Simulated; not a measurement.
# The potential across Au(511)

A slab of Au(511) between vacuum on both sides (PBE-D3(BJ), 22 × 8 k-points in the plane). The curve is the electrostatic potential energy of an electron, averaged over planes parallel to the surface; zero is the Fermi level.

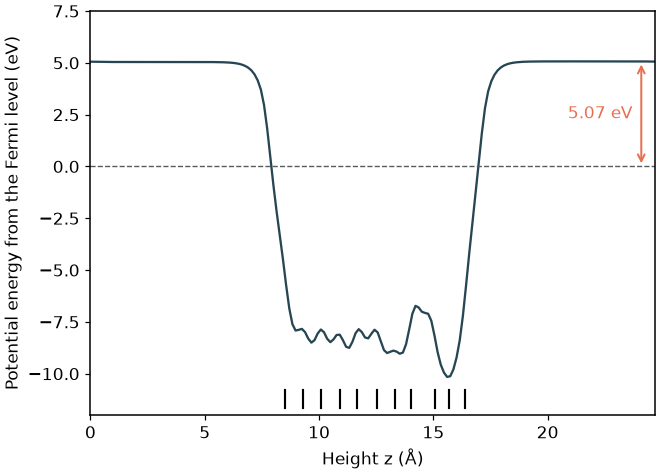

Away from the slab the potential is flat, and its height above the Fermi level is the work function: 5.07 eV on the upper face and 5.04 eV on the lower one. The ticks at the foot mark the 11 atomic layers, 7.9 Å from the first to the last. Near the lower face the layers keep the bulk's spacing, near the upper one they are relaxed. Near the atoms the curve depends on how their cores are smoothed; only its flat parts count here.

Values given without a source come from calculations.

Run time: 4.3 min on 4 threads of Arm Neoverse V2, shared host (SCF and DOS, PBE-D3(BJ), Au, 11 atoms, k-mesh 22×8×1, cutoff 420 eV).
